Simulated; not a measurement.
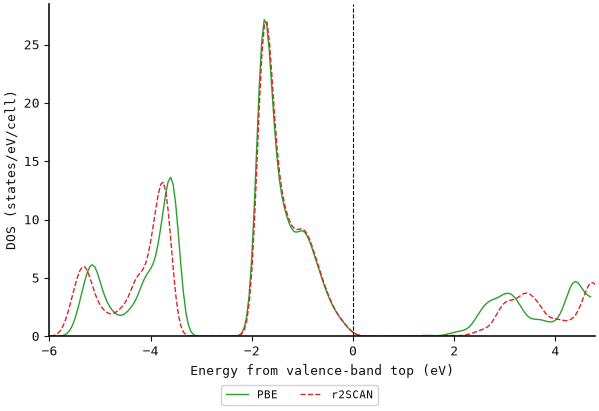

Total densities of states of CuI, space group Cmc2_1 (No. 36), 4 atoms in the cell, wurtzite type, uniaxial (x) strain +4.5%, by two methods on the same cell. The curves are built from the levels of the k mesh with Gaussians 0.3 eV wide, which also blur the band edges. Each is counted from its own valence-band top.

How do the methods compare?

PBE gives a gap of 1.08 eV and r2SCAN gives a gap of 1.58 eV.

Settings. PBE: DFT, PBE, plane waves, PAW, no spin polarisation, 12×12×4 k mesh, 420 eV cutoff, Fermi-Dirac smearing of 0.02 eV. r2SCAN: DFT, r2SCAN, plane waves, PAW, no spin polarisation, 12×12×4 k mesh, 500 eV cutoff.

Spin-orbit coupling is left out, which matters for I.

Wall-clock times with 4 atoms in the input: PBE single point, 20 s; r2SCAN single point, 45 s. They ran on 4 threads (processor not recorded). Each time covers all that its run computed. The program was a development build.
